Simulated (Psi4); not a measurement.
**CHCuO: single-point calculation**

CHCuO (Cu(CO)H), SMILES [H][Cu]<-[C-]#[O+], computed with LCCSD/6-31G**, RHF (Psi4 1.11).

The run did not end well. The geometry comes from this level: GFN2-xTB.

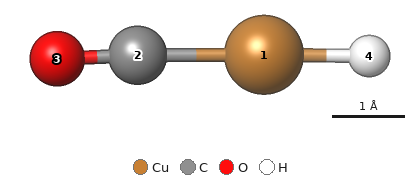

The input geometry (ball-and-stick view, seen on its broad side; atoms are numbered from 1 in the order of the input). Sticks mark near contacts.

Input (chcuo.dat):
```
memory 1600 MB

molecule system {
  0 1
  Cu    -0.014370     0.018700    -0.804770
  C     -0.004560     0.008270     0.981090
  O      0.032210    -0.031180     2.117060
  H     -0.013280     0.004200    -2.293380
}

set {
  basis 6-31G**
  scf_type cd
  freeze_core true
}

energy("lccsd")
```

Run as:
```bash
psi4 -i chcuo.dat -o chcuo.out -n 1
```

Output:
```
Psi4 1.11 release

   => Loading Basis Set <=

    Name: 6-31G**
    Role: ORBITAL
    Keyword: BASIS

         ---------------------------------------------------------
                                   SCF
                              RHF Reference
                        1 Threads,   1525 MiB Core
         ---------------------------------------------------------

  ==> Geometry <==

    Molecular point group: c1
    Full point group: C1

    Geometry (in Angstrom), charge = 0, multiplicity = 1:

       Center              X                  Y                   Z               Mass
    ------------   -----------------  -----------------  -----------------  -----------------
         CU          -0.009396711505     0.010198803065    -0.725147264472    62.929597720000
         C            0.000413288495    -0.000231196935     1.060712735528    12.000000000000
         O            0.037183288495    -0.039681196935     2.196682735528    15.994914619570
         H           -0.008306711505    -0.004301196935    -2.213757264472     1.007825032230

  Running in c1 symmetry.

  Rotational constants: A =   1921.36266  B =      0.13092  C =      0.13091 [cm^-1]
  Rotational constants: A = 57601003.35221  B =   3924.84407  C =   3924.58040 [MHz]
  Nuclear repulsion =  128.136591491432398

  Charge       = 0
  Multiplicity = 1
  Electrons    = 44
  Nalpha       = 22
  Nbeta        = 22

  ==> Algorithm <==

  SCF Algorithm Type is CD.
  DIIS enabled.
  MOM disabled.
  Fractional occupation disabled.
  Guess Type is SAD.
  Energy threshold   = 1.00e-08
  Density threshold  = 1.00e-08
  Integral threshold = 1.00e-12

  ==> Primary Basis <==

  Basis Set: 6-31G**
    Blend: 6-31G**
    Number of shells: 27
    Number of basis functions: 74
    Number of Cartesian functions: 74
    Spherical Harmonics?: false
    Max angular momentum: 3

  ==> Integral Setup <==

  ==> CDJK: Cholesky-decomposed J/K Matrices <==

    J tasked:                     Yes
    K tasked:                     Yes
    wK tasked:                     No
    Integrals threads:              1
    Memory [MiB]:                1144
    Algorithm:                   Core
    Integral Cache:              NONE
    Schwarz Cutoff:             1E-12
    Cholesky tolerance:      1.00E-04
    No. Cholesky vectors:         297

  Minimum eigenvalue in the overlap matrix is 1.1940223662E-03.
  Reciprocal condition number of the overlap matrix is 2.0334616203E-04.
    Using symmetric orthogonalization.

  ==> Pre-Iterations <==

  SCF Guess: Superposition of Atomic Densities via on-the-fly atomic UHF (no occupation information).

   -------------------------
    Irrep   Nso     Nmo
   -------------------------
     A         74      74
   -------------------------
    Total      74      74
   -------------------------

  ==> Iterations <==

                        Total Energy        Delta E     RMS |[F,P]|

   @RHF iter SAD: -1748.32583429299916   -1.74833e+03   0.00000e+00
   @RHF iter   1: -1749.43145237551380   -1.10562e+00   4.47289e-02 ADIIS/DIIS
   @RHF iter   2: -1715.65616040777468    3.37753e+01   9.42634e-02 ADIIS/DIIS
   @RHF iter   3: -1751.51385870288163   -3.58577e+01   2.04952e-02 ADIIS/DIIS
   @RHF iter   4: -1751.89353648629776   -3.79678e-01   3.91938e-03 ADIIS/DIIS
   @RHF iter   5: -1751.91057701912791   -1.70405e-02   1.32157e-03 ADIIS/DIIS
   @RHF iter   6: -1751.91292397642110   -2.34696e-03   8.90779e-04 ADIIS/DIIS
   @RHF iter   7: -1751.91397375668112   -1.04978e-03   5.15204e-05 DIIS
   @RHF iter   8: -1751.91399728601959   -2.35293e-05   5.26489e-05 DIIS
   @RHF iter   9: -1751.91400723839774   -9.95238e-06   1.15552e-05 DIIS
   @RHF iter  10: -1751.91400929966744   -2.06127e-06   2.41627e-06 DIIS
   @RHF iter  11: -1751.91400933825958   -3.85921e-08   1.26825e-06 DIIS
   @RHF iter  12: -1751.91400934129024   -3.03066e-09   1.13477e-07 DIIS
   @RHF iter  13: -1751.91400934139733   -1.07093e-10   2.61325e-08 DIIS
   @RHF iter  14: -1751.91400934140142   -4.09273e-12   9.57496e-09 DIIS
  Energy and wave function converged.

  ==> Post-Iterations <==

    Orbital Energies [Eh]
    ---------------------

    Doubly Occupied:

       1A   -328.806370     2A    -40.865435     3A    -35.668548
       4A    -35.663263     5A    -35.663260     6A    -20.732187
       7A    -11.434265     8A     -5.038978     9A     -3.357660
      10A     -3.344423    11A     -3.344421    12A     -1.566787
      13A     -0.855647    14A     -0.704293    15A     -0.686343
      16A     -0.686304    17A     -0.497351    18A     -0.496960
      19A     -0.486848    20A     -0.486822    21A     -0.446266
      22A     -0.334261

    Virtual:

      23A      0.041728    24A      0.041770    25A      0.121706
      26A      0.143752    27A      0.143908    28A      0.195044
      29A      0.309928    30A      0.369594    31A      0.369835
      32A      0.555175    33A      0.669367    34A      0.726444
      35A      0.726577    36A      0.932937    37A      0.960449
      38A      1.189120    39A      1.189233    40A      1.245465
      41A      1.381699    42A      1.516802    43A      1.666409
      44A      1.667806    45A      1.684603    46A      1.684619
      47A      1.715595    48A      1.763618    49A      1.765278
      50A      1.990297    51A      2.183514    52A      2.183543
      53A      2.188018    54A      2.188207    55A      2.449416
      56A      2.449738    57A      2.466321    58A      2.534089
      59A      2.535960    60A      2.740191    61A      2.740207
      62A      2.747478    63A      2.748659    64A      2.756125
      65A      2.919112    66A      2.919264    67A      3.255423
      68A      3.255446    69A      3.283797    70A      3.641224
      71A      3.938931    72A      4.552826    73A      4.971140
      74A     40.735548

    Final Occupation by Irrep:
              A
    DOCC [    22 ]
    NA   [    22 ]
    NB   [    22 ]

  @RHF Final Energy: -1751.91400934140142

   => Energetics <=

    Nuclear Repulsion Energy =            128.1365914914323980
    One-Electron Energy =               -2697.7678167824324191
    Two-Electron Energy =                 817.7172159495985397
    Total Energy =                      -1751.9140093414016519

Computation Completed

Properties will be evaluated at   0.000000,   0.000000,   0.000000 [a0]

Properties computed using the SCF density matrix

 Multipole Moments:

 ------------------------------------------------------------------------------------
     Multipole            Electronic (a.u.)      Nuclear  (a.u.)        Total (a.u.)
 ------------------------------------------------------------------------------------

 L = 1.  Multiply by 2.5417464519 to convert [e a0] to [Debye]
 Dipole X            :         -0.0433835            0.0361593           -0.0072241
 Dipole Y            :          0.0743249           -0.0517268            0.0225981
 Dipole Z            :          0.2530764            1.3128123            1.5658887
 Magnitude           :                                                    1.5660684

 ------------------------------------------------------------------------------------

	total time  =          3 seconds =       0.05 minutes
 MINTS: Wrapper to libmints.

   Calculation information:
      Number of threads:                 1
      Number of atoms:                   4
      Number of AO shells:              27
      Number of SO shells:              27
      Number of primitives:             78
      Number of atomic orbitals:        74
      Number of basis functions:        74

      Number of irreps:                  1
      Integral cutoff                 1.00e-12
      Number of functions per irrep: [  74 ]

 OEINTS: Overlap, kinetic, potential, dipole, and quadrupole integrals
         stored in file 35.

      Computing two-electron integrals...done
      Computed 3077265 non-zero two-electron integrals.
        Stored in file 33.

        ==> Transform all two-electron integrals <==

	Presorting SO-basis two-electron integrals.
	Sorting File: SO Ints (nn|nn) nbuckets = 1
	Constructing frozen core operators
	Starting first half-transformation.
	Sorting half-transformed integrals.
	First half integral transformation complete.
	Starting second half-transformation.
	Two-electron integral transformation complete.

	total time  =          1 seconds =       0.02 minutes

        **********************************************************
        *                                                        *
        *                   CCSD Integral Sort                   *
        *                                                        *
        **********************************************************

        CC integral sort will use                     86.92 mb

        Number of (ab|cd) temporary files:                2
        Number of (ab|ci) temporary files:                3
        Starting temporary file number:                 270

        Initial sort........done.

        Sort (IJ|KL)........done.
        Sort (IJ|KA) 1/2....done.
        Sort (IJ|KA) 2/2....done.
        Sort (IA|JB)........done.
        Sort (IJ|AB)........done.
        Sort (IA|BC) 1/3....done.
        Sort (IA|BC) 2/3....done.
        Sort (IA|BC) 3/3....done.
        Sort (AB|CD) 1/2....done.
        Sort (AB|CD) 2/2....done.

	total time  =          0 seconds =       0.00 minutes

        *******************************************************
        *                                                     *
        *                       CEPA(0)                       *
        *        Coupled Electron Pair Approximation          *
        *                  (Linearized CCSD)                  *
        *                                                     *
        *                                                     *
        *******************************************************

  ==> Input parameters <==

        Freeze core orbitals?                 yes
        Use frozen natural orbitals?           no
        r_convergence:                  1.000e-07
        e_convergence:                  1.000e-06
        Number of DIIS vectors:                 8
        Number of frozen core orbitals:        11
        Number of active occupied orbitals:    11
        Number of active virtual orbitals:     52
        Number of frozen virtual orbitals:      0

  ==> Memory <==

        available memory =                           1525.88 mb
        minimum memory requirements for QCISD =         7.55 mb
        (T) algorithm:                                  5.58 mb (low-memory)
        memory requirements for QCISD(T) =              5.58 mb

  ==> Define tiling <==

        v(ab,cd) diagrams will be evaluated in   1 blocks.
        v(ab,ci) diagrams will be evaluated in   1 blocks over ov2.
        v(ab,ci) diagrams will be evaluated in   1 blocks over ov.

  Allocate cpu memory (    22.03 mb).....done.
  Initialize cpu memory..................done.

  Begin CEPA(0) iterations

   Iter  DIIS          Energy       d(Energy)          |d(T)|     time
      0   0 1   -0.6672431660   -0.6672431660    0.3725033617        0
      1   1 1   -0.5696584324    0.0975847336    0.2015892679        1
      2   2 1   -0.6066002265   -0.0369417940    0.1706016569        0
      3   3 1   -0.6411735740   -0.0345733475    0.0591196050        0
      4   4 1   -0.6480612541   -0.0068876801    0.0446889714        0
      5   5 1   -0.6562667791   -0.0082055250    0.0375391566        0
      6   6 1   -0.6607335140   -0.0044667349    0.0339575013        0
      7   7 1   -0.6672258856   -0.0064923716    0.0329869002        0
      8   8 1   -0.6693850296   -0.0021591441    0.0324510315        0
      9   8 2   -0.6860118824   -0.0166268528    0.0309254876        0
     10   8 3   -0.7057588681   -0.0197469857    0.0283386348        1
     11   8 4   -0.7676762809   -0.0619174128    0.0200245988        0
     12   8 5   -0.7977700250   -0.0300937442    0.0118246510        0
     13   8 6   -0.8077720568   -0.0100020317    0.0078214437        0
     14   8 7   -0.8078037327   -0.0000316759    0.0071130651        0
     15   8 8   -0.8082197736   -0.0004160409    0.0070113005        0
     16   8 1   -0.8082410267   -0.0000212531    0.0069747127        0
     17   8 2   -0.8079705152    0.0002705114    0.0066576937        0
     18   8 3   -0.8079277693    0.0000427459    0.0056205113        1
     19   8 4   -0.8076362395    0.0002915298    0.0045509336        0
     20   8 5   -0.8077507421   -0.0001145026    0.0020453471        0
     21   8 6   -0.8077808081   -0.0000300660    0.0014652133        0
     22   8 7   -0.8077822601   -0.0000014520    0.0012353077        0
     23   8 8   -0.8077844170   -0.0000021569    0.0011896815        0
     24   8 1   -0.8077856315   -0.0000012145    0.0011595549        0
     25   8 2   -0.8077859025   -0.0000002710    0.0011640057        0
     26   8 3   -0.8077852396    0.0000006630    0.0011498326        0
     27   8 4   -0.8077839503    0.0000012893    0.0011193227        1
     28   8 5   -0.8077851183   -0.0000011681    0.0010645695        0
     29   8 6   -0.8077861633   -0.0000010450    0.0010132275        0
     30   8 7   -0.8077859014    0.0000002619    0.0010043104        0
     31   8 8   -0.8077861643   -0.0000002629    0.0010079770        0
     32   8 1   -0.8077840975    0.0000020668    0.0010197368        0
     33   8 2   -0.8077850736   -0.0000009762    0.0010191052        0
     34   8 3   -0.8077855635   -0.0000004898    0.0009756597        0
     35   8 4   -0.8077851713    0.0000003921    0.0009716623        0
     36   8 5   -0.8077849092    0.0000002621    0.0009570626        1
     37   8 6   -0.8077848395    0.0000000697    0.0009430930        0
     38   8 7   -0.8077847855    0.0000000540    0.0009375460        0
     39   8 8   -0.8077855449   -0.0000007594    0.0009456166        0
     40   8 1   -0.8077855098    0.0000000350    0.0009481230        0
     41   8 2   -0.8077822055    0.0000033043    0.0009064490        0
     42   8 3   -0.8077790780    0.0000031275    0.0009088817        0
     43   8 4   -0.8077781497    0.0000009283    0.0009120638        0
     44   8 5   -0.8077786326   -0.0000004828    0.0009148718        1
     45   8 6   -0.8077783706    0.0000002619    0.0008963601        0
     46   8 7   -0.8077765787    0.0000017920    0.0009098902        0
     47   8 8   -0.8077778436   -0.0000012649    0.0009290757        0
     48   8 1   -0.8077736329    0.0000042106    0.0009101066        0
     49   8 2   -0.8077744791   -0.0000008462    0.0008803570        0
     50   8 3   -0.8077667690    0.0000077102    0.0009025878        0
     51   8 4   -0.8077694634   -0.0000026945    0.0009046256        0
     52   8 5   -0.8077714597   -0.0000019962    0.0008153042        0
     53   8 6   -0.8077742865   -0.0000028268    0.0008266762        1
     54   8 7   -0.8077714087    0.0000028778    0.0007766887        0
     55   8 8   -0.8077693267    0.0000020820    0.0007455710        0
     56   8 1   -0.8077690380    0.0000002887    0.0006756163        0
     57   8 2   -0.8077657616    0.0000032764    0.0006376215        0
     58   8 3   -0.8077620775    0.0000036841    0.0006202878        0
     59   8 4   -0.8077652762   -0.0000031987    0.0006098456        0
     60   8 5   -0.8077660367   -0.0000007606    0.0006204574        0
     61   8 6   -0.8077637578    0.0000022789    0.0006120769        1
     62   8 7   -0.8077634905    0.0000002673    0.0006171387        0
     63   8 8   -0.8077634748    0.0000000157    0.0006123215        0
     64   8 1   -0.8077635668   -0.0000000919    0.0006290021        0
     65   8 2   -0.8077642294   -0.0000006626    0.0006064490        0
     66   8 3   -0.8077643783   -0.0000001489    0.0005938962        0
     67   8 4   -0.8077642563    0.0000001220    0.0005907022        0
     68   8 5   -0.8077649996   -0.0000007433    0.0005933915        0
     69   8 6   -0.8077640994    0.0000009002    0.0005912667        0
     70   8 7   -0.8077630385    0.0000010608    0.0005871388        1
     71   8 8   -0.8077612724    0.0000017662    0.0005831825        0
     72   8 1   -0.8077613879   -0.0000001155    0.0005838725        0
     73   8 2   -0.8077618031   -0.0000004152    0.0005927964        0
     74   8 3   -0.8077613198    0.0000004833    0.0005850564        0
     75   8 4   -0.8077611885    0.0000001313    0.0005912404        0
     76   8 5   -0.8077576024    0.0000035860    0.0005599321        0
     77   8 6   -0.8077579004   -0.0000002980    0.0005314081        0
     78   8 7   -0.8077538371    0.0000040634    0.0004822048        0
     79   8 8   -0.8077458765    0.0000079606    0.0004190048        1
     80   8 1   -0.8077479443   -0.0000020678    0.0003766464        0
     81   8 2   -0.8077518216   -0.0000038772    0.0003155575        0
     82   8 3   -0.8077571174   -0.0000052958    0.0002725862        0
     83   8 4   -0.8077588930   -0.0000017756    0.0002600459        0
     84   8 5   -0.8077587924    0.0000001006    0.0002608852        0
     85   8 6   -0.8077595233   -0.0000007308    0.0002586655        0
     86   8 7   -0.8077596260   -0.0000001027    0.0002549164        0
     87   8 8   -0.8077596322   -0.0000000062    0.0002563772        0
     88   8 1   -0.8077592193    0.0000004129    0.0002588519        1
     89   8 2   -0.8077591749    0.0000000443    0.0002571929        0
     90   8 3   -0.8077595573   -0.0000003824    0.0002552452        0
     91   8 4   -0.8077595960   -0.0000000387    0.0002548836        0
     92   8 5   -0.8077598221   -0.0000002261    0.0002525499        0
     93   8 6   -0.8077598564   -0.0000000343    0.0002556819        0
     94   8 7   -0.8077598394    0.0000000170    0.0002608600        0
     95   8 8   -0.8077599856   -0.0000001462    0.0002448650        0
     96   8 1   -0.8077595967    0.0000003889    0.0002330977        0
     97   8 2   -0.8077598361   -0.0000002395    0.0002075150        1
     98   8 3   -0.8077594322    0.0000004039    0.0001791084        0
     99   8 4   -0.8077592255    0.0000002067    0.0001600549        0

RuntimeError:
Fatal Error:   CEPA iterations did not converge.

Printing out the relevant lines from the Psithon --> Python processed input file:
    ""","system")
    core.IO.set_default_namespace("system")
    core.set_global_option("BASIS", "6-31G**")
    core.set_global_option("SCF_TYPE", "cd")
    core.set_global_option("FREEZE_CORE", "true")
--> energy("lccsd")

!----------------------------------------------------------------------------------!
!                                                                                  !
! Fatal Error:   CEPA iterations did not converge.                                 !
!                                                                                  !
!----------------------------------------------------------------------------------!

    Psi4 run time: 0:00:16.77
```

What the run reported:

```tsv
quantity	value
outcome	not converged
hardware	1 thread of Intel Xeon @ 2.50GHz (Skylake/Cascade Lake), 16 GiB of memory available, shared host
wall time	18 s
peak memory	0.4 GiB
```

The run did not converge: “Fatal Error: CEPA iterations did not converge.” Its last values are not results.
